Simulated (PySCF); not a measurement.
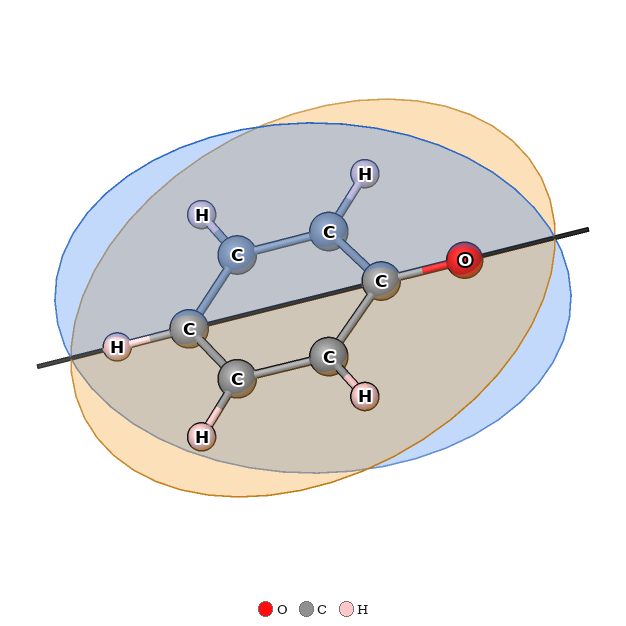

All proper rotation axes (lines) and mirror planes (discs) of the structure are drawn in. Atoms fade into the background with distance from the viewer. Charge −1, singlet. Computed geometry: PBE0-D3(BJ)/def2-TZVP optimisation. No frequency run is at hand to confirm it as a minimum.

> Name the symmetry elements and the point group.

It has 1 C2 axis and 2 mirror planes. Point group C2v. The group has 4 operations. The geometry is achiral, and symmetry allows a dipole moment.

Cost: the PBE0-D3(BJ)/def2-TZVP geometry optimisation behind this took 12 min of wall time on 2 threads of Intel Xeon at 2.5 GHz. Shared host.
